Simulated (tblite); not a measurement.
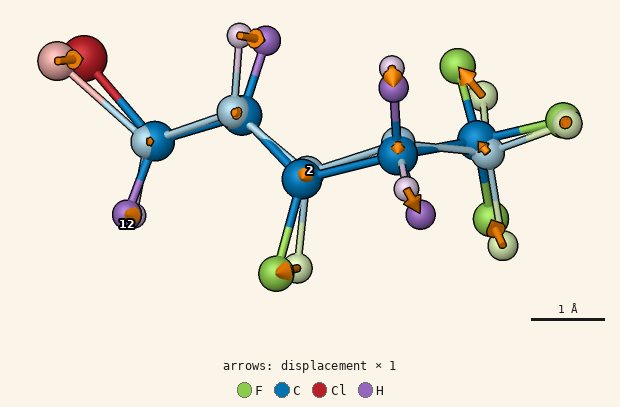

This is a relaxation of C5H4ClF4 (multiplicity 2). The starting structure is drawn faded, the final one solid; orange arrows show the displacements, at their true length. The two geometries are superimposed by the best rigid fit.

Style: ball-and-stick. Shown from a free direction.

The calculation used GFN2-xTB geometry optimisation, gas phase (tblite). 

### What did the optimiser do to the structure, and how much energy did it gain?

After 90 geometry steps the energy has fallen by 3.28 kcal/mol. The atom that moves furthest after the best rigid fit is an F atom (0.73 Å). By element the largest moves are F 0.73 Å, Cl 0.60 Å, H 0.60 Å, C 0.24 Å. Some distances before and after: C–C 1.416 → 1.376 Å, C–C 1.351 → 1.373 Å, C–C 1.509 → 1.529 Å, C–F 1.355 → 1.335 Å. Bond angles that change, for instance: F–C–C 118.0° → 114.2°, H–C–H 107.0° → 109.6°, F–C–C 117.4° → 119.6°. Groups turn about C–C by about 40°.

Cost: the GFN2-xTB geometry optimisation behind this (14 atoms in its input) needed 0.67 s of wall time on one thread of Arm Neoverse V1, with a peak memory of 0.17 GiB. The host was shared with other jobs, which can slow a run.
